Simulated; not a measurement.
The input:

```
crystal:
  lattice:
    - [-3.5076468377, 3.5076468377, 1.570389564]
    - [3.5076468377, -3.5076468377, 1.570389564]
    - [3.5076468377, 3.5076468377, -1.570389564]
  atoms:
    - { symbol: Mo, position: [0.391928426, 0.805122184, 0.1970506101] }
    - { symbol: Mo, position: [0.608071574, 0.194877816, 0.8029493899] }
    - { symbol: Mo, position: [0.805122184, 0.608071574, 0.413193758] }
    - { symbol: Mo, position: [0.194877816, 0.391928426, 0.586806242] }
    - { symbol: Ru, position: [0.0, 0.0, 0.0] }
basis:
  ecutwfc: 420
kpoints:
  mp_grid: { grid: [14, 14, 14] }
  band_path:
    path:
      - [[0.0, 0.0, 0.0], [-0.5, 0.5, 0.0], [-0.5, 0.5, 0.5], [0.0, 0.0, 0.0], [-0.30010985, -0.30010985, 0.30010985]]
      - [[-0.69989015, 0.30010985, 0.69989015], [-0.5, 0.5, 0.5]]
      - [[-0.5, 0.5, 0.0], [-0.75, 0.25, 0.25], [-0.5, 0.0, 0.5], [0.0, 0.0, 0.0]]
    npoints: 14
hamiltonian:
  xc: pbe
scf:
  occupations: { method: gaussian, width: 0.1 }
  n_extra_bands: 12
output:
  forces: true
  stress: true
  eigenvalues: true
  populations: true
  dos: { projected: true, de: 0.02, nscf_kmesh: { grid: [17, 17, 17] } }
  bader: true
  write_density: true
  write_potential: true
  elf: true
  volumetric_format: npy
```

Command:
```bash
dft run input.yaml --threads 1 --pin off --max-ram 2560MiB --backend cpu --events-out ev --progress --plain --runs-dir out
```

What will the band structure and density of states look like? The path is Γ–X–M–Γ–Z|Z0–M|X–P–N–Γ.

A metal: bands cross the Fermi level along this path. Bands cross the Fermi level on Γ–X, X–M, M–Γ, Γ–Z, Z0–M, X–P and N–Γ, and not on P–N. The density of states at the Fermi level is about 4.8 per eV and cell (mean within 0.25 eV), or 0.97 per atom. By projected weight, the states within 0.3 eV of the Fermi level are Mo (75 %) and Ru (25 %).

The structure is an invented one, so it need not be a known or stable phase.

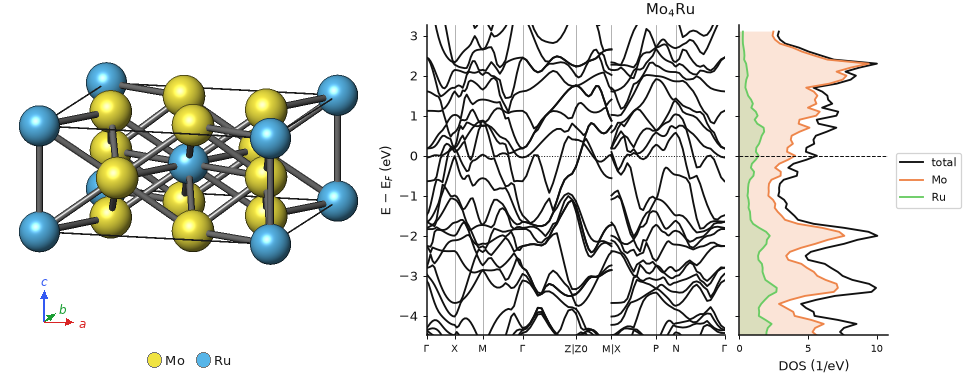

Band structure and density of states, beside the structure. Energies are counted from the Fermi level. The partial curves are projected on Löwdin-orthogonalised atomic shells.

Cost: the PBE single point behind this (5 atoms in its input) took 1.8 min (wall time) on one thread of Intel Xeon 6975P-C (Granite Rapids), with a peak memory of 1.6 GiB. The host was shared, and the program was a development build.
